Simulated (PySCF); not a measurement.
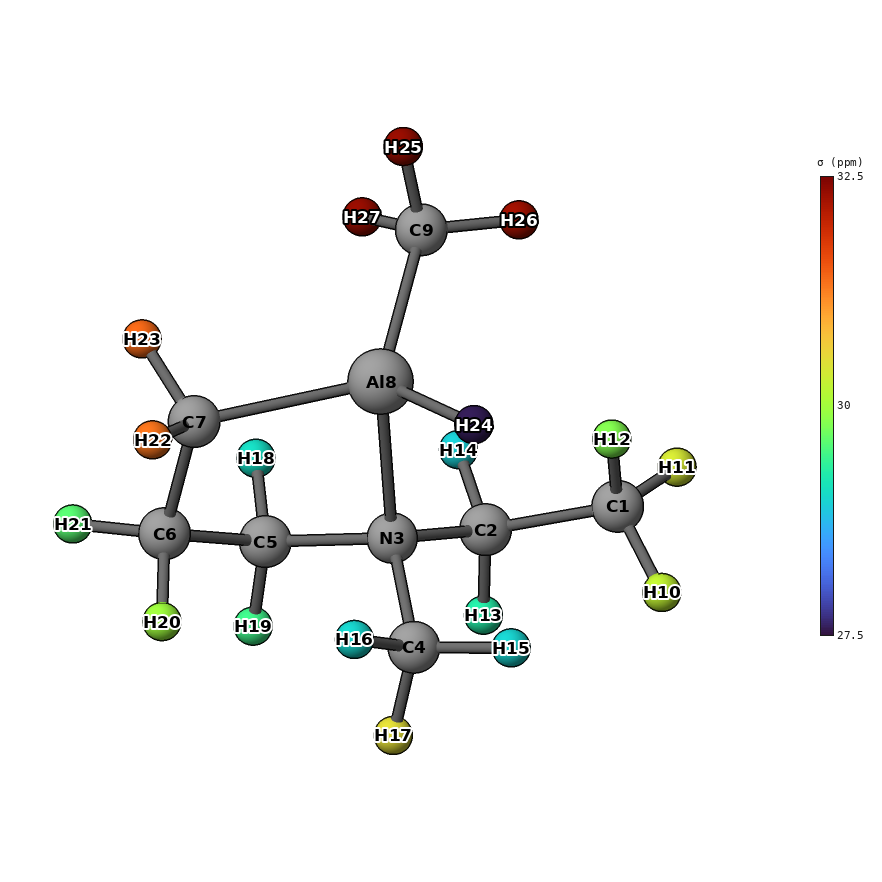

Atoms are coloured by their isotropic NMR shieldings (H only, the others grey). Computed geometry: GFN2-xTB optimisation. No frequency run is at hand to confirm it as a minimum. Level of theory: GIAO PBE0/pcSseg-1 NMR shielding, non-relativistic, gas phase (PySCF 2.14.0).

### Which H atom is the most shielded (lowest chemical shift)?

H27 (32.31 ppm).

### Which H atom is the least shielded (highest chemical shift)?

H24 (27.59 ppm).

### How wide is the range of H shifts?

4.72 ppm.

List the isotropic NMR shieldings of the H atoms.

| atom | σ (ppm) |
| --- | --- |
| H10 | 30.22 |
| H11 | 30.38 |
| H12 | 29.81 |
| H13 | 29.29 |
| H14 | 28.93 |
| H15 | 28.97 |
| H16 | 28.99 |
| H17 | 30.49 |
| H18 | 29.06 |
| H19 | 29.47 |
| H20 | 29.96 |
| H21 | 29.60 |
| H22 | 31.33 |
| H23 | 31.39 |
| H24 | 27.59 |
| H25 | 32.30 |
| H26 | 32.25 |
| H27 | 32.31 |

The geometry is semi-empirical. Around Al such bond lengths and angles can be off by a tenth of an ångström or more and by several degrees, and values that hang on the shape move with them.

Cost: the PBE0/pcSseg-1 NMR shielding run behind this (27 atoms in its input) took 68 s (wall time) on one thread (processor not recorded).
